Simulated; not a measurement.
## Simulated STM of Fe(110)-(2x1)-P, hollow site

Aim: Tersoff-Hamann images and vacuum spectra of Fe(110)-(2x1)-P, hollow site.

Method: plane-wave DFT, PBE-D3(BJ), built-in PAW, in the first sound run; inputs show where later runs differ.

## Step 1: Set-up

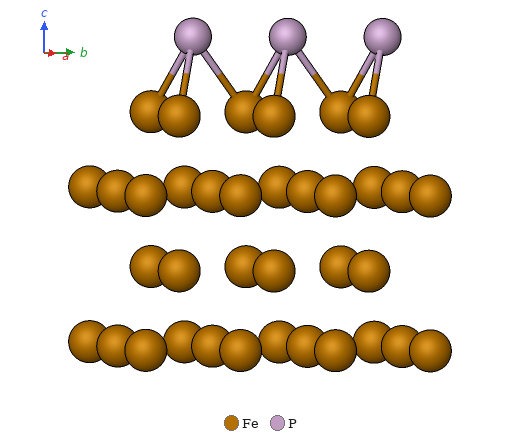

Start, viewed from the side, with the c axis up; iron orange, phosphorus pink. 1×3×1 cells are drawn. Some periodic images of atoms are drawn too.

The cell holds 9 atoms: 8 Fe and 1 P. Cell: a = 4.971 Å, b = 2.485 Å, c = 25.097 Å, α = 90.0°, β = 90.0°, γ = 70.5°. Vacuum lies along c.

## Step 2: Relaxation

The structure is relaxed first, because levels and dipoles at a surface follow the positions of the outer atoms.

The input, input.yaml:

```yaml
crystal:
  lattice:
    - [4.9709858177, 0.0, 0.0]
    - [0.8284976363, 2.3433451873, 0.0]
    - [0.0, 0.0, 25.0972221682]
  atoms:
    - { symbol: Fe, position: [0.0, 0.0, 0.3386829006], spin: 2.5 }
    - { symbol: Fe, position: [0.5, 0.0, 0.3386829006], spin: 2.5 }
    - { symbol: Fe, position: [0.25, 0.5, 0.4195442982], spin: 2.5 }
    - { symbol: Fe, position: [0.75, 0.5, 0.4195442982], spin: 2.5 }
    - { symbol: Fe, position: [0.0, 0.0, 0.5004056959], spin: 2.5 }
    - { symbol: Fe, position: [0.5, 0.0, 0.5004056959], spin: 2.5 }
    - { symbol: Fe, position: [0.25, 0.5, 0.5812670936], spin: 2.5 }
    - { symbol: Fe, position: [0.75, 0.5, 0.5812670936], spin: 2.5 }
    - { symbol: P, position: [0.42, 0.84, 0.6613170994] }
magnetization:
  spin_polarized: true
kpoints:
  mp_grid: { grid: [6, 12, 1] }
hamiltonian:
  xc: pbe
  dispersion: d3bj
scf:
  occupations: { method: fermi_dirac, width: 0.1 }
  convergence: { dr2_threshold: 1.0e-08 }
efield:
  axis: 3
  dipole_correction: true
  ramp_position: 0.97
  ramp_width: 0.06
relax:
  f_tol: 0.015
  max_steps: 90
  constraints: [{ sites: [0, 1, 2, 3] }]
output:
  write_potential: true
  write_density: true
  volumetric_format: npy
```

Run with:

```
$ dft run input.yaml --threads 4 --pin off --max-ram 6144MiB --backend cpu --events-out ev --progress --plain --runs-dir out
```

Numbers of over 12 decimals in the logs are rounded to 6 here.

What it wrote:

```text
Engine: dft, x86_64-unknown-linux-gnu
Pseudopotentials: kind: paw
Pseudopotential: Fe, paw, valence charge 16, recommended cutoff 420 eV (normal), Fe.paw
Pseudopotential: P, paw, valence charge 5, recommended cutoff 420 eV (normal), P.paw
Functional definition: PBE
  parameter kappa = 0.804
  parameter beta = 0.066725
  exchange = pbe_x(kappa = kappa, mu = beta*pi^2/3)
  correlation = pbe_c(beta = beta)
Crystal: 9 atoms, lattice volume = 292.351 Å³
Basis set: ecut = 420 eV, 5709 PW (Γ), exchange–correlation on 72×36×360 points (8 copies of the dense FFT grid, shifted against one another)
Bands: 92, of which v1, the nominal top of the filled ones, is band 67 counted from 1 (66 counted from 0)
Symmetry: 1 space group operations
k-points: 38 of 72 (time reversal used)
Non-local potential: Fe, projectors of the file, l = 0: 3, l = 1: 2, l = 2: 3, l = 3: 1
Non-local potential: P, projectors of the file, l = 0: 2, l = 1: 2, l = 2: 2
PAW form: soft (Blöchl's): semilocal exchange-correlation on the pseudo side does not see the compensation charge
PAW one-centre angular grid: Fe, 590 points (default); XC on 64 Gauss nodes
PAW one-centre angular grid: P, 110 points (default); XC on 64 Gauss nodes
Initial density: superposition of atomic densities (neutral atoms: chi_scale 0, normalization atom)
Starting moments: Σ|m| = 20 μB on 8 of 9 sites
Initial wavefunctions: pseudopotential atomic-orbital guess
Functional: x = pbe(κ = 0.804, μ = 0.219515), c = pbe(β = 0.066725)
SCF iter   1: F=—  HF=-36597.735529 eV  |F-HF|=—  |Δ(HF+E_count)|=         —  Δρ=3.90e-2 (↑1.64e-2 ↓3.90e-2)  dr2=2.50e1  dr2_m=8.45e-1  M=18.945 μB ∫|m|=19.423 μB  β_m=1.00  ethr=3.10e-3  p=-0.000 e·Å  D=-1.68e-7 V/Å  ΔV_dip=0.00 eV  dr2_dipole=1.64e0  V_vac-E_F(+/−)=7.41/7.41 eV  ⟨swp⟩=10.3  Hψ=36357  notcnv=0  defer=225
Mixer restart at iter 1: flushing history
efield: sawtooth ramp at fractional position 0.9700 (set: `efield.ramp_position`, or a place that a band, a saddle search or an elastic batch's reference lends), width 0.0600; the density the first Hamiltonian is built on has a dipole p = -0.000 e·Å; the dipole correction subtracts the counter field D = -1.68e-7 V/Å, which shifts the + side's vacuum level by +0.00 eV against the − side's; the planar-averaged density in the ramp window peaks in size at 3.5e-6 e/Å³
preconditioner: auto → LDOS  [metal: Δε(μ)=0.017 eV  Ē_g=6.539 eV  σ=0.100 eV  W_gap=0.04  n_scr=48 (ndim 8)  ℏωp=18.0 eV  f_vac=0.556  D(μ)=9.34/eV (n_scr^D=48)]
spin=Collinear: LDOS preconditioning applied to the charge; magnetization (m = ρ↑ − ρ↓) channel mixes plain (no charge-response kernel on spin).
SCF iter   2: F=—  HF=-36595.215181 eV  |F-HF|=—  |Δ(HF+E_count)|=    2.52e0  Δρ=1.33e-2 (↑1.33e-2 ↓8.72e-3)  dr2=3.40e0  dr2_m=1.56e-1  M=19.005 μB ∫|m|=19.882 μB  β_m=0.34  ethr=3.10e-3  p=0.007 e·Å  D=4.23e-3 V/Å  ΔV_dip=-0.11 eV  dr2_dipole=3.27e-1  V_vac-E_F(+/−)=6.25/6.36 eV  ⟨swp⟩=2.9  Hψ=12887  notcnv=0  defer=476
density mixer auto → msr1: a metal under ldos (density of states about μ 2.53 of a free-electron gas's, 48 screened modes)
SCF iter   3: F=—  HF=-36597.412939 eV  |F-HF|=—  |Δ(HF+E_count)|=    2.20e0  Δρ=5.68e-3 (↑5.68e-3 ↓3.89e-3)  dr2=2.78e-1  dr2_m=2.58e-2  M=18.938 μB ∫|m|=19.924 μB  β_m=0.43  ethr=2.56e-3  p=0.011 e·Å  D=6.55e-3 V/Å  ΔV_dip=-0.16 eV  dr2_dipole=1.78e-2  V_vac-E_F(+/−)=5.51/5.68 eV  ⟨swp⟩=2.4  Hψ=9376  notcnv=0  defer=467
SCF iter   4: F=—  HF=-36598.888997 eV  |F-HF|=—  |Δ(HF+E_count)|=         —  Δρ=6.71e-3 (↑6.71e-3 ↓4.56e-3)  dr2=3.56e-2  dr2_m=7.70e-2  M=19.307 μB ∫|m|=20.380 μB  β_m=0.43  ethr=2.09e-4  p=0.007 e·Å  D=4.53e-3 V/Å  ΔV_dip=-0.11 eV  dr2_dipole=2.21e-4  V_vac-E_F(+/−)=5.04/5.16 eV  ⟨swp⟩=3.7  Hψ=15639  notcnv=0  defer=460
SCF iter   5: F=—  HF=-36599.264464 eV  |F-HF|=—  |Δ(HF+E_count)|=   3.75e-1  Δρ=4.48e-3 (↑4.48e-3 ↓2.99e-3)  dr2=3.08e-2  dr2_m=3.36e-2  M=19.388 μB ∫|m|=20.469 μB  β_m=0.71  ethr=2.68e-5  p=0.002 e·Å  D=1.08e-3 V/Å  ΔV_dip=-0.03 eV  dr2_dipole=4.32e-3  V_vac-E_F(+/−)=4.95/4.98 eV  ⟨swp⟩=2.7  Hψ=13926  notcnv=0  defer=463
SCF iter   6: F=—  HF=-36599.413656 eV  |F-HF|=—  |Δ(HF+E_count)|=   1.49e-1  Δρ=1.35e-3 (↑1.35e-3 ↓7.12e-4)  dr2=1.75e-2  dr2_m=2.12e-3  M=19.514 μB ∫|m|=20.598 μB  β_m=0.72  ethr=2.31e-5  p=-0.016 e·Å  D=-9.75e-3 V/Å  ΔV_dip=0.24 eV  dr2_dipole=6.60e-3  V_vac-E_F(+/−)=5.05/4.80 eV  ⟨swp⟩=2.4  Hψ=14100  notcnv=0  defer=468
SCF iter   7: F=—  HF=-36599.413022 eV  |F-HF|=—  |Δ(HF+E_count)|=   6.34e-4  Δρ=1.02e-3 (↑1.02e-3 ↓4.64e-4)  dr2=4.27e-3  dr2_m=4.55e-4  M=19.499 μB ∫|m|=20.595 μB  β_m=0.61  ethr=1.32e-5  p=-0.019 e·Å  D=-1.18e-2 V/Å  ΔV_dip=0.30 eV  dr2_dipole=4.14e-5  V_vac-E_F(+/−)=5.06/4.76 eV  ⟨swp⟩=2.3  Hψ=11602  notcnv=0  defer=460
SCF iter   8: F=—  HF=-36599.412510 eV  |F-HF|=—  |Δ(HF+E_count)|=   5.12e-4  Δρ=1.90e-4 (↑1.42e-4 ↓1.90e-4)  dr2=3.35e-4  dr2_m=3.66e-5  M=19.500 μB ∫|m|=20.600 μB  β_m=0.58  ethr=3.21e-6  p=-0.020 e·Å  D=-1.22e-2 V/Å  ΔV_dip=0.31 eV  dr2_dipole=4.56e-7  V_vac-E_F(+/−)=5.06/4.75 eV  ⟨swp⟩=2.8  Hψ=12882  notcnv=0  defer=460
SCF iter   9: F=—  HF=-36599.412590 eV  |F-HF|=—  |Δ(HF+E_count)|=   8.03e-5  Δρ=1.11e-4 (↑5.25e-5 ↓1.11e-4)  dr2=5.97e-5  dr2_m=1.30e-5  M=19.501 μB ∫|m|=20.604 μB  β_m=0.64  ethr=2.52e-7  p=-0.020 e·Å  D=-1.27e-2 V/Å  ΔV_dip=0.32 eV  dr2_dipole=1.38e-6  V_vac-E_F(+/−)=5.06/4.74 eV  ⟨swp⟩=2.1  Hψ=10016  notcnv=0  defer=460
SCF iter  10: F=—  HF=-36599.412624 eV  |F-HF|=—  |Δ(HF+E_count)|=   3.42e-5  Δρ=5.42e-5 (↑5.42e-5 ↓4.53e-5)  dr2=1.77e-5  dr2_m=4.87e-6  M=19.502 μB ∫|m|=20.606 μB  β_m=0.72  ethr=4.49e-8  p=-0.021 e·Å  D=-1.29e-2 V/Å  ΔV_dip=0.32 eV  dr2_dipole=1.78e-6  V_vac-E_F(+/−)=5.06/4.74 eV  ⟨swp⟩=2.0  Hψ=9734  notcnv=0  defer=460
SCF iter  11: F=—  HF=-36599.412633 eV  |F-HF|=—  |Δ(HF+E_count)|=   8.55e-6  Δρ=3.85e-5 (↑3.85e-5 ↓2.37e-5)  dr2=8.58e-6  dr2_m=7.26e-7  M=19.503 μB ∫|m|=20.608 μB  β_m=0.59  ethr=1.33e-8  p=-0.021 e·Å  D=-1.30e-2 V/Å  ΔV_dip=0.33 eV  dr2_dipole=4.11e-7  V_vac-E_F(+/−)=5.06/4.73 eV  ⟨swp⟩=2.9  Hψ=13360  notcnv=0  defer=460
SCF iter  12: F=—  HF=-36599.412631 eV  |F-HF|=—  |Δ(HF+E_count)|=   2.31e-6  Δρ=2.25e-5 (↑2.25e-5 ↓9.20e-6)  dr2=1.89e-6  dr2_m=3.09e-7  M=19.502 μB ∫|m|=20.608 μB  β_m=0.51  ethr=6.45e-9  p=-0.021 e·Å  D=-1.31e-2 V/Å  ΔV_dip=0.33 eV  dr2_dipole=2.60e-7  V_vac-E_F(+/−)=5.06/4.73 eV  ⟨swp⟩=2.1  Hψ=11788  notcnv=0  defer=460
[...]
preconditioner: auto → LDOS  [metal: Δε(μ)=0.024 eV  Ē_g=6.380 eV  σ=0.100 eV  W_gap=0.06  n_scr=26 (ndim 8)  ℏωp=18.0 eV  f_vac=0.582  D(μ)=7.47/eV (n_scr^D=42)]
spin=Collinear: LDOS preconditioning applied to the charge; magnetization (m = ρ↑ − ρ↓) channel mixes plain (no charge-response kernel on spin).
SCF iter   2: F=—  HF=-36599.956906 eV  |F-HF|=—  |Δ(HF+E_count)|=   8.20e-4  Δρ=2.37e-4 (↑2.33e-4 ↓2.37e-4)  dr2=1.91e-4  dr2_m=5.12e-6  M=18.967 μB ∫|m|=20.019 μB  β_m=0.33  ethr=4.34e-7  p=-0.024 e·Å  D=-1.48e-2 V/Å  ΔV_dip=0.37 eV  dr2_dipole=1.39e-6  V_vac-E_F(+/−)=5.10/4.73 eV  ⟨swp⟩=2.1  Hψ=12921  notcnv=0  defer=502
density mixer auto → msr1: a metal under ldos (density of states about μ 2.36 of a free-electron gas's, 48 screened modes)
SCF iter   3: F=—  HF=-36599.956902 eV  |F-HF|=—  |Δ(HF+E_count)|=   4.32e-6  Δρ=1.62e-4 (↑1.62e-4 ↓1.16e-4)  dr2=5.71e-5  dr2_m=9.79e-6  M=18.967 μB ∫|m|=20.019 μB  β_m=0.60  ethr=1.44e-7  p=-0.024 e·Å  D=-1.48e-2 V/Å  ΔV_dip=0.37 eV  dr2_dipole=1.87e-6  V_vac-E_F(+/−)=5.10/4.73 eV  ⟨swp⟩=2.0  Hψ=9539  notcnv=0  defer=502
SCF iter   4: F=—  HF=-36599.956937 eV  |F-HF|=—  |Δ(HF+E_count)|=   3.49e-5  Δρ=4.33e-5 (↑4.33e-5 ↓2.53e-5)  dr2=8.67e-6  dr2_m=1.18e-6  M=18.967 μB ∫|m|=20.019 μB  β_m=0.58  ethr=4.29e-8  p=-0.024 e·Å  D=-1.48e-2 V/Å  ΔV_dip=0.37 eV  dr2_dipole=1.28e-6  V_vac-E_F(+/−)=5.10/4.73 eV  ⟨swp⟩=2.0  Hψ=12092  notcnv=0  defer=502
SCF iter   5: F=—  HF=-36599.956937 eV  |F-HF|=—  |Δ(HF+E_count)|=   8.81e-8  Δρ=1.69e-5 (↑1.69e-5 ↓1.37e-5)  dr2=1.38e-6  dr2_m=3.21e-7  M=18.968 μB ∫|m|=20.019 μB  β_m=0.60  ethr=6.52e-9  p=-0.024 e·Å  D=-1.48e-2 V/Å  ΔV_dip=0.37 eV  dr2_dipole=1.38e-7  V_vac-E_F(+/−)=5.10/4.73 eV  ⟨swp⟩=3.1  Hψ=13481  notcnv=0  defer=502
SCF iter   6: F=—  HF=-36599.956937 eV  |F-HF|=—  |Δ(HF+E_count)|=   3.87e-7  Δρ=6.93e-6 (↑6.93e-6 ↓5.03e-6)  dr2=1.61e-7  dr2_m=6.58e-8  M=18.968 μB ∫|m|=20.019 μB  β_m=0.62  ethr=1.03e-9  p=-0.024 e·Å  D=-1.48e-2 V/Å  ΔV_dip=0.37 eV  dr2_dipole=2.46e-9  V_vac-E_F(+/−)=5.10/4.73 eV  ⟨swp⟩=3.0  Hψ=12246  notcnv=0  defer=502
SCF iter   7: F=—  HF=-36599.956938 eV  |F-HF|=—  |Δ(HF+E_count)|=   1.03e-7  Δρ=3.58e-6 (↑3.58e-6 ↓2.44e-6)  dr2=2.81e-8  dr2_m=1.81e-8  M=18.968 μB ∫|m|=20.019 μB  β_m=0.62  ethr=1.21e-10  p=-0.024 e·Å  D=-1.48e-2 V/Å  ΔV_dip=0.37 eV  dr2_dipole=8.03e-10  V_vac-E_F(+/−)=5.10/4.73 eV  ⟨swp⟩=2.3  Hψ=11428  notcnv=0  defer=502
SCF iter   8: F=—  HF=-36599.956938 eV  |F-HF|=—  |Δ(HF+E_count)|=   2.60e-8  Δρ=9.85e-7 (↑9.04e-7 ↓9.85e-7)  dr2=3.94e-9  dr2_m=1.46e-9  M=18.968 μB ∫|m|=20.019 μB  β_m=0.60  ethr=2.12e-11  p=-0.024 e·Å  D=-1.48e-2 V/Å  ΔV_dip=0.37 eV  dr2_dipole=2.97e-11  V_vac-E_F(+/−)=5.10/4.73 eV  ⟨swp⟩=3.2  Hψ=14237  notcnv=0  defer=502
SCF iter   9: F=-36599.956938 eV  HF=-36599.956938 eV  |F-HF|=5.99e-9  |Δ(HF+E_count)|=   3.56e-9  Δρ=8.63e-7 (↑8.63e-7 ↓6.51e-7)  dr2=8.05e-9  dr2_m=2.13e-10  M=18.968 μB ∫|m|=20.019 μB  ethr=2.96e-12  p=-0.024 e·Å  D=-1.48e-2 V/Å  ΔV_dip=0.37 eV  dr2_dipole=5.76e-10  V_vac-E_F(+/−)=5.10/4.73 eV  ⟨swp⟩=6.3  Hψ=42062  notcnv=0
SCF 7 converged in 9 iterations: F = -36599.956938 eV  dr2 = 8.05e-9
relax step   7: F+E_penalty+E_count = -36599.95693754 eV  Δ(F+E_penalty+E_count) = -3.099e-4 eV  max|allowed force component| = 2.581e-3 eV/Å  Δτ_max = 0.0270 Å  (9 SCF iters, accepted)
NSCF: frozen V_eff on 38 k-points
the band table was solved once a step of the walk had ended and its energy, with any forces and stress, was formed, with the checks that follow a solve (40213 applications of the Hamiltonian). They found nothing against the state; the energy, forces and stress were not computed again (output.eigenvalues in the input reference)
WARN: The output density's exchange-correlation potential varies sharply where the density is thin. Do not read a vacuum level from v_tot or v_xc, or from such a field of the output density. On a cell that repeats whose density bears no net charge and no dipole along the vacuum's axis use v_es (v_loc + v_h of the components); under efield.dipole_correction with no amplitude use v_es + v_field, which holds any externa [...]
SCF converged after 9 iterations
Magnetization: 18.9677 μB (75.9838 up, 57.0162 down)
Absolute magnetization: 20.0207 μB (∫|ρ↑−ρ↓|, with the PAW one-centre terms)
Spin contamination: 0.4024 ħ² per cell (⟨S²⟩ above its minimum at these occupations)
Per-site moments (μB) at R_I (Å): [(2.641785, 1.025266), (2.663485, 1.025266), (2.410451, 1.004914), (2.410252, 1.004880), (2.334288, 0.989113), (2.397559, 1.014933), (2.106970, 0.919786), (2.113137, 0.919873), (-0.061294, 0.919786)]
Free energy (F): -36599.956938 eV
Harris-Foulkes:  -36599.956938 eV  (|F-HF|=5.99e-9)
Internal energy: -36599.700657 eV  (E = F + TS)
E sigma→0 (E₀):  -36599.828797 eV
Entropy (-TS):   -0.256281 eV (-28.476 meV/atom)
Fermi energy:    3.240045 eV
Dipole field:    D = -0.014861 V/Å  (p = -0.024009 e·Å, saw-weighted, corrected)
Work function:   Φ+ = 5.1036 eV   Φ− = 4.7306 eV
Levels:          The Fermi level and band energies are counted from a zero that moves with the ramp; work functions are not
--- Per-component energies (eV) ---
  E_band       = -3665.475072
  E_kinetic    = 2866.515902
  E_local      = -277115.633522  (includes V_loc(G=0)·N_el)
  E_nonlocal   = 1793.743585
  E_hartree    = 136234.923018
  E_xc         = -998.763817
  E_vxc        = -1267.203705  (∫ρ·V_xc dr)
  E_paw        = -11507.460672  (= ΣΔE_a)
  E_vpaw       = -2411.015028  (= ΣTr[D̂ρ^β])
  E_aug_tail   = 0.006343  (compensation charges beyond the density's cutoff)
  E_efield     = 0.000178  (sawtooth field / dipole correction)
  E_vefield    = -1.720913  (∫n·V_field dr)
  E_ewald      = 112129.418513
  E_disp       = -2.450185  (pairwise vdW)
  E_smearing   = -0.256281  (= −TS)
  E_closure    = -0.000000  (closes the sum)
  Σ components = -36599.956938   (vs F -36599.956938, Δ=0.00e0)
--- Forces (eV/Å), atoms counted from 1 ---
  atom   1  Fe     0.00024161     0.00022314     0.35610037
  atom   2  Fe     0.00038939     0.00033491     0.32574529
  atom   3  Fe     0.03586523    -0.04525897    -0.34029558
  atom   4  Fe    -0.04142141     0.04111253    -0.34098338
  atom   5  Fe     0.00050719    -0.00007152     0.00026146
  atom   6  Fe     0.00074618     0.00015376    -0.00073663
  atom   7  Fe     0.00159158     0.00126425     0.00018911
  atom   8  Fe    -0.00048467     0.00073809    -0.00029419
  atom   9  P      0.00258065     0.00151896     0.00002834
  max |Σ_I F_I| component: 1.57e-5 eV/Å
--- Band table (eV; the first three rows and the last of 76) ---
  k-point 0 ↑: bands = [... 63 lower, 1.9913, 2.0217, 2.0533, 2.0732, 2.0906, 2.0991, 2.1156, 2.2086, ... 21 higher]
  k-point 1 ↑: bands = [... 63 lower, 1.9255, 1.9770, 2.0093, 2.0235, 2.0401, 2.1161, 2.1275, 2.1652, ... 21 higher]
  k-point 2 ↑: bands = [... 63 lower, 1.9009, 1.9130, 1.9737, 2.0085, 2.0434, 2.0787, 2.1433, 2.2051, ... 21 higher]
  k-point 37 ↓: bands = [... 63 lower, 4.3110, 4.3828, 4.5835, 4.8127, 4.8441, 5.0343, 5.0563, 5.3106, ... 21 higher]
--- Relaxed structure (7 steps of the walk, 7 accepted, 0 SCFs on fresh bases) ---
  F+E_penalty+E_count = -36599.95693754 eV   max|allowed force component| = 2.581e-3 eV/Å
  atoms:
    - { symbol: Fe, position: [0.0, 0.0, 0.338683] }
    - { symbol: Fe, position: [0.500000, 0.0, 0.338683] }
    - { symbol: Fe, position: [0.250000, 0.5, 0.419544] }
    - { symbol: Fe, position: [0.750000, 0.5, 0.419544] }
    - { symbol: Fe, position: [-0.000319534, -0.000589583, 0.497984] }
    - { symbol: Fe, position: [0.499704, -0.000696344, 0.499184] }
    - { symbol: Fe, position: [0.237568, 0.529571, 0.576754] }
    - { symbol: Fe, position: [0.761407, 0.467596, 0.576797] }
    - { symbol: P, position: [0.498464, 0.997097, 0.642016] }
```

Elapsed: 4.5 min, on 4 threads of AMD EPYC 9R14 (Zen 4), shared host; peak memory 1.9 GiB.

Step by step:

| step | energy less that of the first step (eV) | largest force component (eV/Å) |
| --- | --- | --- |
| 1 | 0.0000 | 1.8734 |
| 2 | -0.2990 | 1.2352 |
| 3 | -0.4398 | 0.8210 |
| 4 | -0.5177 | 0.2591 |
| 5 | -0.5376 | 0.1023 |
| 6 | -0.5440 | 0.0164 |
| 7 | -0.5443 | 0.0026 |

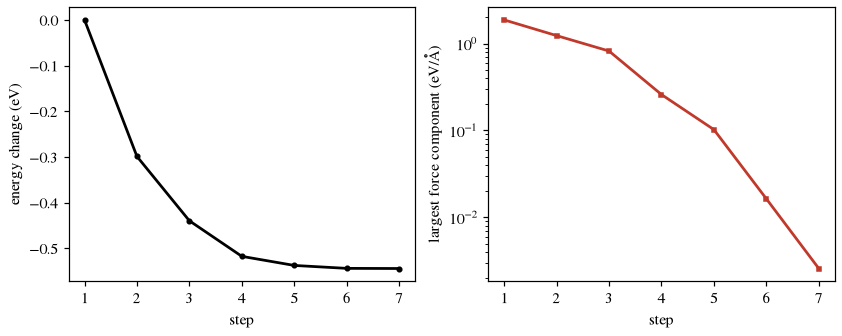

Energy and largest force along the relaxation.

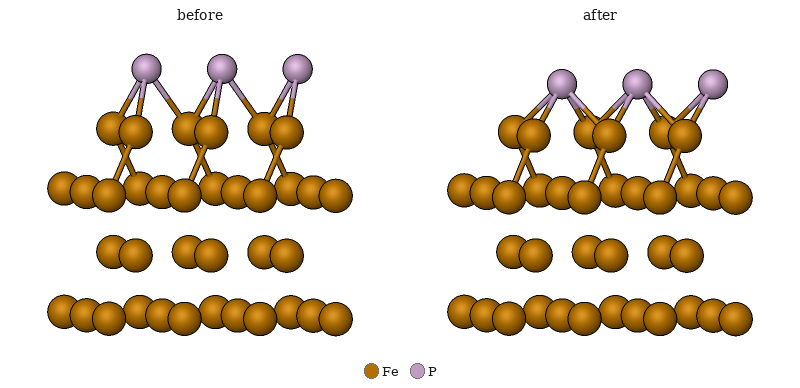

Before and after, at one scale. Bonds to atoms that aren't drawn are left out.

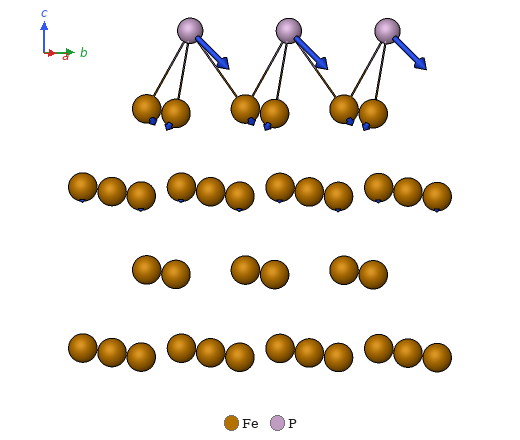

Displacements in the relaxation, exaggerated; the longest in the cell stands for 0.80 Å. 1×3×1 cells are drawn. Some periodic images of atoms are drawn too.

The atoms that moved most (Å):

| atom | dx | dy | dz | length |
| --- | --- | --- | --- | --- |
| P9 | 0.520 | 0.368 | -0.484 | 0.800 |
| Fe8 | 0.030 | -0.076 | -0.112 | 0.139 |
| Fe7 | -0.037 | 0.069 | -0.113 | 0.138 |
| Fe5 | -0.002 | -0.001 | -0.061 | 0.061 |
| Fe6 | -0.002 | -0.002 | -0.031 | 0.031 |

Final coordinates:

```cif
data_structure
_symmetry_space_group_name_H-M 'P 1'
_symmetry_Int_Tables_number 1
_cell_length_a 4.9710
_cell_length_b 2.4855
_cell_length_c 25.0972
_cell_angle_alpha 90.000
_cell_angle_beta 90.000
_cell_angle_gamma 70.529
_cell_volume 292.35
loop_
_atom_site_label
_atom_site_type_symbol
_atom_site_fract_x
_atom_site_fract_y
_atom_site_fract_z
_atom_site_occupancy
Fe1 Fe 0.00000 0.00000 0.33868 1
Fe2 Fe 0.50000 0.00000 0.33868 1
Fe3 Fe 0.25000 0.50000 0.41954 1
Fe4 Fe 0.75000 0.50000 0.41954 1
Fe5 Fe 0.99968 0.99941 0.49798 1
Fe6 Fe 0.49970 0.99930 0.49918 1
Fe7 Fe 0.23757 0.52957 0.57675 1
Fe8 Fe 0.76141 0.46760 0.57680 1
P9 P 0.49846 0.99710 0.64202 1
```

Numbers from this step:

| Quantity | Value |
| --- | --- |
| energy at zero smearing | -36599.8288 eV |
| total moment | 18.97 μB |
| work function, upper face | 5.104 eV |
| work function, lower face | 4.731 eV |
| dipole along the normal | -0.02401 e·Å |
| step between the vacuum levels | 0.3730 eV |

[end of part 1 of 3]

[Logs are printed without paths, hosts, clocks, repeated set-up lines and the standing remarks that a program may print on its own settings, such as how far it seeks lower states.]

[Hosts, paths, dates, database ids (printed as entryN), source tags and the programs' standing remarks are cut or masked in the printed files.]
